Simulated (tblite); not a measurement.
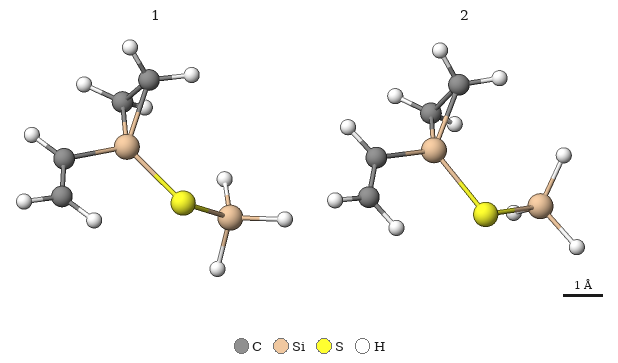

Two geometries of C4H10SSi2, drawn at one scale. One is the start of a relaxation, the other its converged end. A ball-and-stick model, seen at a tilt.

The calculation used tblite, GFN2-xTB geometry optimisation, gas phase. 

Which geometry has the lower energy?

Structure 2 is the relaxed one. An H atom moves most after the best rigid fit: 1.64 Å. By element the largest moves are H 1.64 Å, C 0.35 Å, S 0.34 Å, Si 0.31 Å. Among the contacts that change: S–Si 2.082 → 2.158 Å, C–H 1.125 → 1.081 Å, S–Si 2.105 → 2.144 Å, C–Si 1.852 → 1.885 Å. Bond angles that change, for instance: Si–S–Si 117.1° → 104.8°, C–Si–C 113.6° → 121.5°, C–C–H 114.6° → 122.3°. Among other motions, torsion angles change about S–Si by about 45°, S–Si by about 25°. The energy falls by 10.7 kcal/mol in 163 geometry steps. The run took 4.7 s on 1 thread of Intel(R) Xeon(R) Processor @ 2.50GHz, on a shared host.
